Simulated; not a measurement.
Run report: ZnSb$_{2}$O, geometry relaxation

The run: geometry relaxation of ZnSb$_{2}$O (P6/mmm, 4 atoms in the cell). Method and program: DFT, PBE, plane waves, PAW (unnamed code).

The structure was made by a generator, so it may or may not be a known phase. The run did not end well. Figures and captions count atoms from 1; the log counts them from 0 in places.

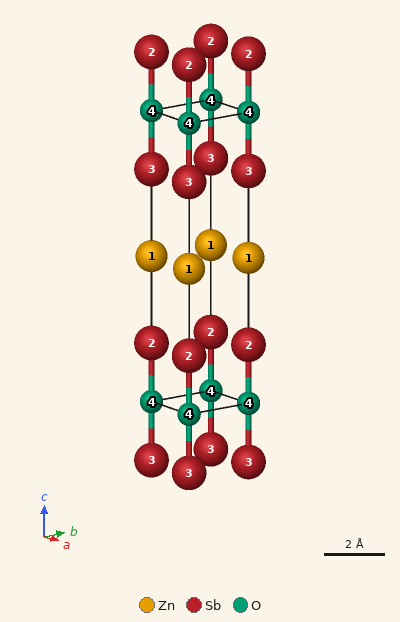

Figure 1. The input geometry (ball-and-stick view of the cell of the calculation, seen slightly off an axis; atoms are numbered from 1 in the order of the input).

**The input**
```yaml
crystal:
  lattice:
    - [3.2770421447, 0.0, 0.0]
    - [-1.6385210723, 2.8380017466, 0.0]
    - [0.0, 0.0, 9.8485151218]
  atoms:
    - { symbol: Zn, position: [0.0, 0.0, 0.5] }
    - { symbol: Sb, position: [0.0, 0.0, 0.2013592856] }
    - { symbol: Sb, position: [0.0, 0.0, 0.7986407144] }
    - { symbol: O, position: [0.0, 0.0, 0.0] }
kpoints:
  mp_grid: { grid: [18, 18, 6] }
hamiltonian:
  xc: pbe
  pseudopotentials: { kind: paw, source: jth }
scf:
  occupations: { method: gaussian, width: 0.1 }
  n_extra_bands: 8
output:
  forces: true
  eigenvalues: true
  stress: true
relax:
  adjacent_minimum: "off"
  f_tol: 0.01
  max_steps: 80
  cell: { stress_tol: 0.05 }
```

Machine: 1 thread of Intel Xeon @ 2.70GHz, 189 GiB of memory available, shared host.

Command:
```bash
dft run input.yaml --threads 1 --pin off --max-ram 2560MiB --backend cpu --events-out ev --progress --plain --runs-dir out
```

**The program's output**
```
Warning: [file] the checks of this Zn dataset prove no rule for summing its radial tables, as where they were carried onto another mesh than they were made on, and Gregory's rule is taken, under which a leading mesh point left out moves its sums only by what lay on the interval it spanned. That does not make them correct, and they differ from Quantum ESPRESSO's on this file; a re-export a fraction of a mesh step off can move them. hamiltonian.pseudopotentials.radial_quadrature: simpson_from_first_knot sums it by `pw.x`'s rule; on a PAW file no value gives `pw.x`'s numbers. What more to know: hamiltonian.pseudopotentials.radial_quadrature, in the input reference
Warning: [file] the checks of this Sb dataset prove no rule for summing its radial tables, as where they were carried onto another mesh than they were made on, and Gregory's rule is taken, under which a leading mesh point left out moves its sums only by what lay on the interval it spanned. That does not make them correct, and they differ from Quantum ESPRESSO's on this file; a re-export a fraction of a mesh step off can move them. hamiltonian.pseudopotentials.radial_quadrature: simpson_from_first_knot sums it by `pw.x`'s rule; on a PAW file no value gives `pw.x`'s numbers. What more to know: hamiltonian.pseudopotentials.radial_quadrature, in the input reference
Warning: [file] the checks of this O dataset prove no rule for summing its radial tables, as where they were carried onto another mesh than they were made on, and Gregory's rule is taken, under which a leading mesh point left out moves its sums only by what lay on the interval it spanned. That does not make them correct, and they differ from Quantum ESPRESSO's on this file; a re-export a fraction of a mesh step off can move them. hamiltonian.pseudopotentials.radial_quadrature: simpson_from_first_knot sums it by `pw.x`'s rule; on a PAW file no value gives `pw.x`'s numbers. What more to know: hamiltonian.pseudopotentials.radial_quadrature, in the input reference
scf.n_extra_bands = 8 over 24 filled bands (N_el = 48.0): the run solves 32 bands
Engine: dft, x86_64-unknown-linux-gnu
Pseudopotentials: kind: paw
Pseudopotential: Zn, paw, valence charge 12, recommended cutoff 1080 eV (normal), Zn.paw
Pseudopotential: Sb, paw, valence charge 15, recommended cutoff 1950 eV (normal), Sb.paw
Pseudopotential: O, paw, valence charge 6, recommended cutoff 1380 eV (normal), O.paw
Functional definition: PBE
  parameter kappa = 0.804
  parameter beta = 0.06672455060314922
  exchange = pbe_x(kappa = kappa, mu = beta*pi^2/3)
  correlation = pbe_c(beta = beta)
Crystal: 4 atoms, lattice volume = 91.594 Å³
Basis set: ecut = 1950 eV, 17933 PW (Γ), exchange–correlation on 120×120×360 points (8 copies of the dense FFT grid, shifted against one another)
Bands: 32, of which v1, the nominal top of the filled ones, is band 24 counted from 1 (23 counted from 0)
Symmetry: 24 space group operations
Space group: P6/mmm (ITA 191), of the structure as read, at distance tolerance 4.5e-5 Å
k-points: 148 of 1944
Non-local potential: Zn, projectors of the file, l = 0: 2, l = 1: 2, l = 2: 2
Non-local potential: Sb, projectors of the file, l = 0: 2, l = 1: 2, l = 2: 2
Non-local potential: O, projectors of the file, l = 0: 2, l = 1: 2
PAW form: soft (Blöchl's): semilocal exchange-correlation on the pseudo side does not see the compensation charge
PAW one-centre angular grid: Zn, 590 points (default); XC on 64 Gauss nodes
PAW one-centre angular grid: Sb, 590 points (default); XC on 64 Gauss nodes
PAW one-centre angular grid: O, 110 points (default); XC on 64 Gauss nodes
Initial density: superposition of atomic densities (chi_scale 0.1, normalization cell, long waves of neutral atoms (reshape's long-wave potential 3.86 eV rms, cloud 2.05 Å wide))
Initial wavefunctions: pseudopotential atomic-orbital guess
Functional: x = pbe(κ = 0.804, μ = 0.2195149727645171), c = pbe(β = 0.06672455060314922)
SCF iter   1: F=—  HF=-16831.507686 eV  |F-HF|=—  |Δ(HF+E_count)|=         —  Δρ=4.48e-2  dr2=2.92e0  ethr=1.00e-1  ⟨swp⟩=5.0  Hψ=16415  notcnv=0
preconditioner: auto → Kerker (q_TF=auto, 2.450 Å⁻¹)  [metal: Δε(μ)=0.026 eV  Ē_g=11.205 eV  σ=0.100 eV  W_gap=0.14  n_scr=24 (ndim 8)  ℏωp=20.5 eV  f_vac=0.006  D(μ)=1.58/eV (n_scr^D=4)]
SCF iter   2: F=—  HF=-16831.313707 eV  |F-HF|=—  |Δ(HF+E_count)|=   1.94e-1  Δρ=2.00e-2  dr2=8.31e-1  ethr=6.08e-3  ⟨swp⟩=3.4  Hψ=10460  notcnv=0  defer=10
SCF iter   3: F=—  HF=-16831.247800 eV  |F-HF|=—  |Δ(HF+E_count)|=   6.59e-2  Δρ=7.61e-3  dr2=1.74e-1  ethr=1.73e-3  ⟨swp⟩=3.6  Hψ=10349  notcnv=0  defer=21
SCF iter   4: F=—  HF=-16831.224192 eV  |F-HF|=—  |Δ(HF+E_count)|=   2.36e-2  Δρ=2.66e-3  dr2=3.53e-2  ethr=3.62e-4  ⟨swp⟩=4.3  Hψ=11361  notcnv=0  defer=30
SCF iter   5: F=—  HF=-16831.219247 eV  |F-HF|=—  |Δ(HF+E_count)|=   4.94e-3  Δρ=1.21e-3  dr2=7.76e-3  ethr=7.35e-5  ⟨swp⟩=2.6  Hψ=8674  notcnv=0  defer=24
SCF iter   6: F=—  HF=-16831.218140 eV  |F-HF|=—  |Δ(HF+E_count)|=   1.11e-3  Δρ=6.72e-4  dr2=1.28e-3  ethr=1.62e-5  ⟨swp⟩=3.1  Hψ=9306  notcnv=0  defer=6
SCF iter   7: F=—  HF=-16831.218150 eV  |F-HF|=—  |Δ(HF+E_count)|=   9.42e-6  Δρ=2.69e-4  dr2=1.66e-4  ethr=2.67e-6  ⟨swp⟩=3.3  Hψ=9279  notcnv=0  defer=1
iter 8 solved again at ethr=2.77e-8 eV; its pass at ethr=3.47e-7 eV (dr2=1.33e-5 eV) is discarded
SCF iter   8: F=—  HF=-16831.218148 eV  |F-HF|=—  |Δ(HF+E_count)|=   1.64e-6  Δρ=8.72e-5  dr2=1.33e-5  ethr=2.77e-8  ⟨swp⟩=3.4  Hψ=20435  notcnv=0  defer=2
SCF iter   9: F=—  HF=-16831.218155 eV  |F-HF|=—  |Δ(HF+E_count)|=   6.45e-6  Δρ=2.39e-5  dr2=5.42e-7  ethr=2.77e-8  ⟨swp⟩=3.0  Hψ=9572  notcnv=0
SCF iter  10: F=-16831.218155 eV  HF=-16831.218155 eV  |F-HF|=1.47e-8  |Δ(HF+E_count)|=   1.99e-7  Δρ=5.80e-6  dr2=5.68e-8  ethr=1.13e-9  ⟨swp⟩=4.0  Hψ=13495  notcnv=0
the search or the solves at the SCF's close seem to have found levels that the self-consistency loop had missed (the run counts 7). By its estimate they hold under 1e-12 electrons; where the run keeps them, the occupations were computed again with them
SCF 1 converged in 10 iterations: F = -16831.218155 eV  dr2 = 5.68e-8
  Residual-converged pass: ⟨swp⟩=4.8  Hψ=13301  notcnv=0  max |occ|·‖R‖ = 6.6e-6 eV (tolerance 6.7e-6 eV)  dr2=5.70e-8  dr2_onsite=6.46e-9  max |Δocc| = 4.0e-8
  greatest PAW one-centre occupation: 0.993 electrons in one spin orbital (limit 2), on the Sb atom at site 2 (counted from 0), in its partial waves of l = 2
relax step   1: F+E_penalty+E_count = -16831.21815472 eV  Δ(F+E_penalty+E_count) = +0.000e0 eV  max|allowed force component| = 2.384e-2 eV/Å  Δτ_max = 0.0000 Å  P = -0.294 GPa  Ω = 91.594 Å³  (10 SCF iters, dr2 threshold 1.00e-7 eV, accepted)
```

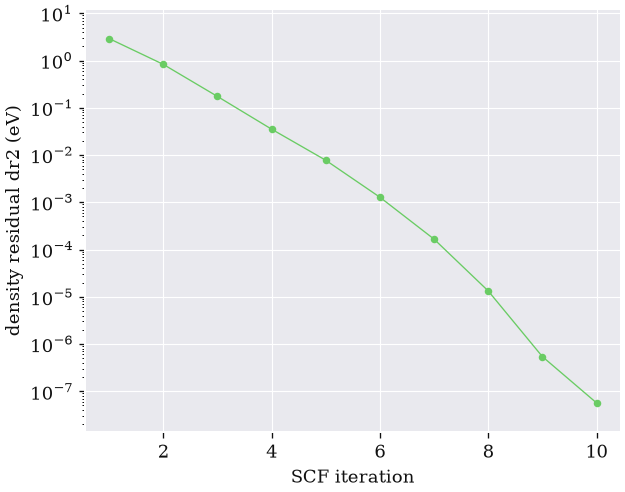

Figure 2. Convergence of the self-consistent field: density residual dr2 against the SCF iteration. The run ended after 10 iterations.

```
Crystal: 4 atoms, lattice volume = 90.014 Å³
Basis set: ecut = 1950 eV, 17597 PW (Γ), exchange–correlation on 120×120×360 points (8 copies of the dense FFT grid, shifted against one another)
Initial density: handed on by an earlier stage of this run
Initial wavefunctions: those handed on with the density
```

**Outcome**

| quantity | value |
| --- | --- |
| outcome | stopped at the time limit |
| space group (tolerance 0.01 Å) | P6/mmm (191) |
| wall time | 6.8 min |
| peak memory | 2.4 GiB |

**Diagnosis**

Settings chosen away from the usual ones: scf.n_extra_bands set to 8; hamiltonian.pseudopotentials set to {"kind": "paw", "source": "jth"}; basis.ecutwfc removed. The run was cut off by its time limit, so the output is incomplete.
